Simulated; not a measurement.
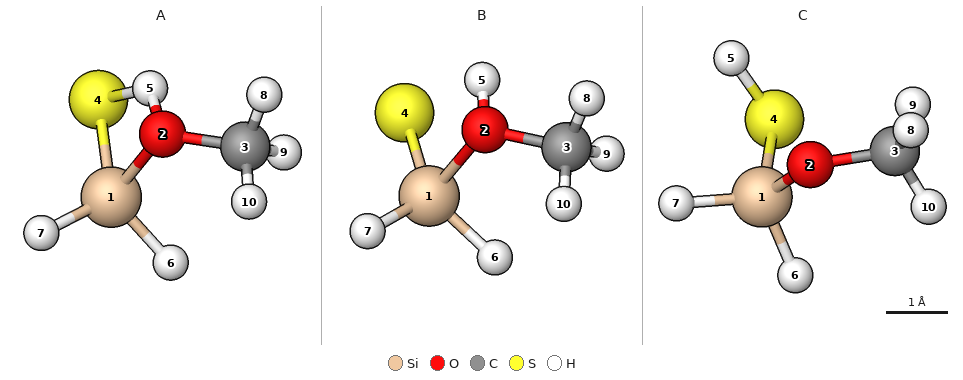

Three geometries of CH6OSSi: a saddle point and the two minima that it joins, in shuffled order. A ball-and-stick model, seen from a free direction. Sticks join atoms that are closer than about 1.2 times the sum of their covalent radii (a little more with hydrogen).

Stationary points at PBE0-D4/def2-TZVP, single-point energies with CCSD(T)/CBS (def2-TZVPP where no basis is named). The energies are electronic, without zero-point or thermal terms, and both ends are the minima reached downhill from the saddle, with any fragments still in contact. CCSD(T)/CBS stands for a frozen-core estimate: MP2 correlation extrapolated from def2-TZVPP and def2-QZVPP, CCSD(T) minus MP2 from the smaller set.

### Which frame is the transition state, what reaction does it lead through, and what barrier is to be expected?

Frame A is the saddle point. From C over the saddle to B, a bond forms: O2–H5 (3.30 → 1.18 → 0.98 Å). A bond breaks: S4–H5 (1.34 → 1.76 → 2.52 Å). Bonds that stay but change much: Si1–O2 (1.64 → 1.79 → 1.91 Å). The saddle has one imaginary mode, 1104i cm⁻¹. With CCSD(T)/CBS the barrier is 35.9 kcal/mol from C and 6.3 kcal/mol from B, and B lies 29.6 kcal/mol above C.

Timing: 3 of the runs behind this (PBE0-D4/def2-TZVP vibrational analysis; inputs of 10 atoms) needed 1.7 to 1.9 min of wall time each, on 4 threads (processor not recorded). The program was a development build.
